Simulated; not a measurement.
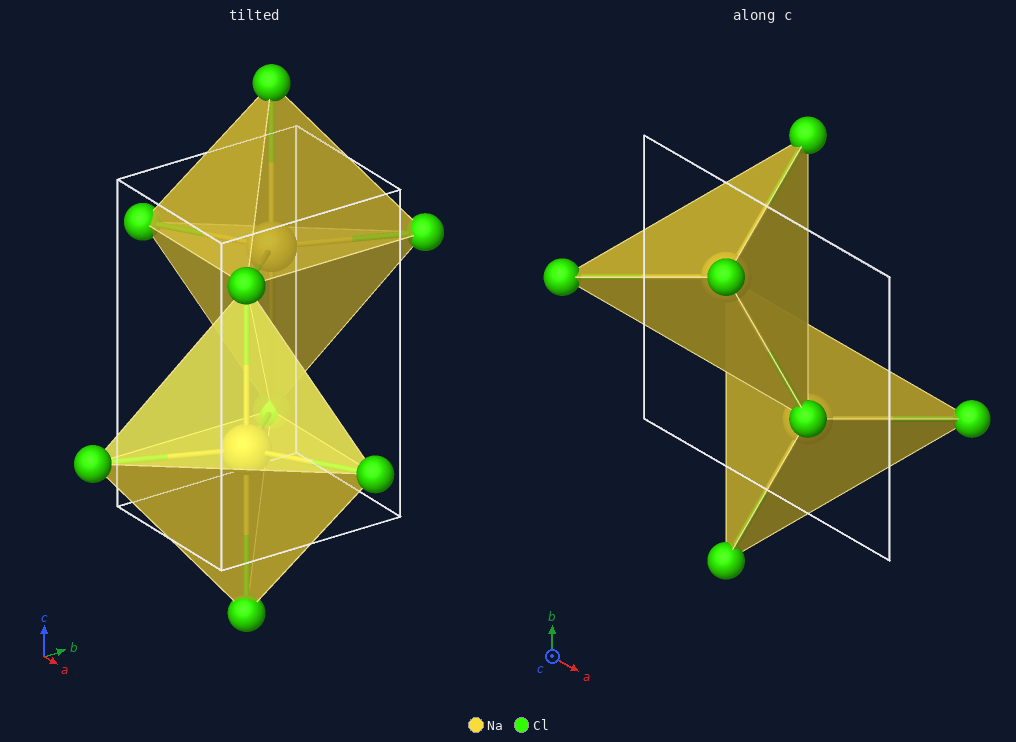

Figure: polyhedral view slightly off an axis and along the c axis. The parallelepiped is the conventional unit cell. A few atoms beyond the faces are included.

NaCl, space group P6_3/mmc (No. 194), a = 4.721 Å, b = 4.721 Å, c = 5.569 Å, α = 90.00°, β = 90.00°, γ = 120.00°. Source of the structure: a structure type filled with these elements by a generator (whether the compound takes this form wasn't checked). Earlier steps of the study, as a rule a relaxation of our own, may have changed the cell and positions, so they can lie some per cent off the listed ones. An electronic-structure calculation with the program was run on it.

This one geometry was computed with an electronic-structure code (DFT, plane waves, PAW) at six levels of theory: r2SCAN, LC-wPBE, PBE0, r2SCANh, HSE06 and LDA. It was relaxed beforehand with r2SCAN.

### Which level gives the highest pressure at this volume, and what does that say about its equilibrium volume?

Highest: r2SCAN (0.0 GPa), LC-wPBE (0.2 GPa), PBE0 (0.4 GPa), r2SCANh (0.0 GPa) and HSE06 (0.4 GPa), which points to the largest equilibrium volume. Lowest, with the smallest volume: LDA (-1.5 GPa). Levels within 0.5 GPa of each other can't be told apart.

### How does the band gap change with the level of theory?

LDA: a gap of 4.44 eV, direct; r2SCAN: a gap of 5.46 eV, direct; HSE06: a gap of 6.13 eV, direct; r2SCANh: a gap of 6.15 eV, direct; PBE0: a gap of 6.87 eV, direct; LC-wPBE: a gap of 11.45 eV, direct.

### Collect the results in a table.

| level | cutoff (eV) | k-mesh of the run's cell | gap (eV) | pressure (GPa) |
| --- | --- | --- | --- | --- |
| r2SCAN | 500 | 6×6×6 | 5.46 | 0.0 |
| LC-wPBE | 420 | 6×6×4 | 11.45 | 0.2 |
| PBE0 | 420 | 6×6×4 | 6.87 | 0.4 |
| r2SCANh | 500 | 6×6×4 | 6.15 | 0.0 |
| HSE06 | 420 | 6×6×4 | 6.13 | 0.4 |
| LDA | 420 | 6×6×6 | 4.44 | -1.5 |

Gaps are taken on the k-mesh or band path of each run.

Wall-clock times with 4 atoms in the input: LDA single point, 2.5 s; r2SCAN single point, 6.7 s; LC-wPBE single point, 70 s; PBE0 single point, 99 s; HSE06 single point, 99 s; r2SCANh single point, 6.4 min. They ran on 2 threads of Arm Neoverse V1. Launch command: `dft run input.yaml --threads 2 --pin off --max-ram 2211MiB --backend cpu --events-out ev --progress --plain --runs-dir out`. This isn't a like-for-like benchmark. The hosts were shared, and the program was a development build.
